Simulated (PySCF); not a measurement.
Br4H4HfO2 (trans-Hf(H2O)2Br4)

Input file:

```
{"job": {"kind": "uv", "xc": "B3LYP", "basis": "def2-SVPD", "ip": true, "nstates": 10}, "charge": 0, "multiplicity": 1}
Hf    -0.134154     0.038010    -0.029948
O     -0.424976    -0.322305     2.153122
H     -1.284278    -0.269124     2.594916
H      0.315776    -0.388317     2.773051
O      0.461450     0.199168    -2.186632
H      0.792033    -0.595702    -2.632343
H      0.882752     1.005806    -2.517077
Br     2.267358    -0.072832     0.890290
Br    -2.682933     0.134108     0.232802
Br     0.045071     2.572148    -0.381168
Br    -0.140050    -2.386459    -0.866124
```

Command:

```sh
OMP_NUM_THREADS=1 python probes_run.py task.json out
```

Geometry: PBE0-D3(BJ)/def2-SVP; core potentials replace the inner electrons of Hf.

Computed with PySCF 2.14.0, B3LYP/def2-SVPD, SCF density, gas phase, scalar-relativistic core potentials on the heavy atoms.

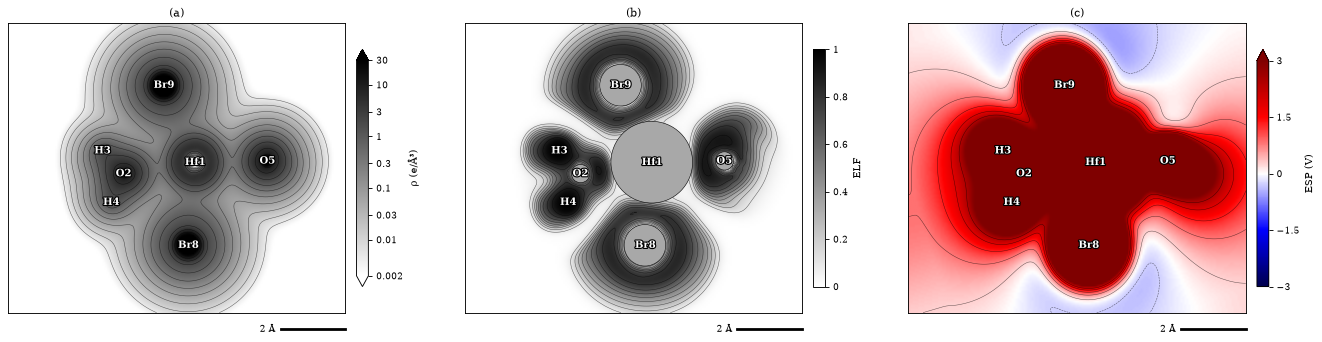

Figure 1. (a) electron density; (b) electron localisation function; (c) molecular electrostatic potential on the plane of atoms O5, Hf1 and Br9. Grey discs cover the atomic cores in the ELF map.

Read the bonding off the picture.

The plane passes through Hf, O, H and Br nuclei.
Hf–O (2.23 Å): ρ is about 0.41 e/Å³ halfway; the ELF is about 0.10 at the midpoint.
Hf–Br (2.56 Å): ρ is about 0.47 e/Å³ halfway; the ELF peaks at about 0.80 in the valence shell of Br, 1.0 Å from its nucleus, and is about 0.45 at the midpoint.
O–H (0.97 Å): ρ at the midpoint is about 3.8 e/Å³; the ELF climbs to about 1 towards the hydrogen, as it does in any bond to H: an ordinary covalent bond to hydrogen.
In this plane, outside the dense part of the molecule, the potential is most negative (−0.6 V) near Br9.

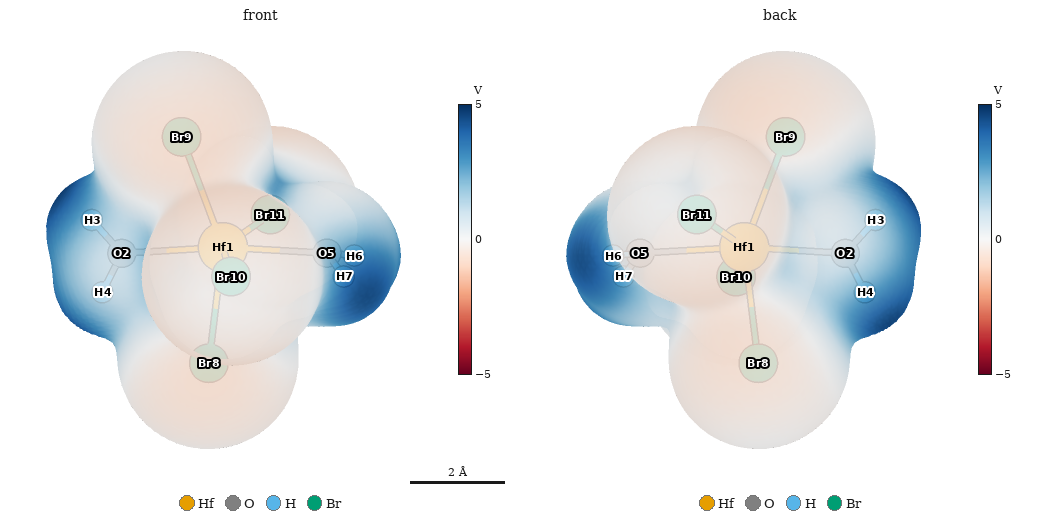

Figure 2. The electrostatic potential painted on the density surface at 0.004 e/bohr³, seen from the front and from behind; the colour scale runs from red (negative) to blue (positive).

Describe the electrostatic potential map.

The most negative region (about −0.7 V) lies over Br8, Br9, Br10 and Br11, the most positive (about +4.5 V) over H3, H4, H6 and H7.

What dipole moment does the calculation give?

Its dipole moment is 1.14 D.

The TDDFT B3LYP/def2-SVPD run behind this (11 atoms in its input) took 20 min (wall time) on one thread of AMD EPYC, with a peak memory of 1.6 GiB. The host was shared with other jobs, which can slow a run.
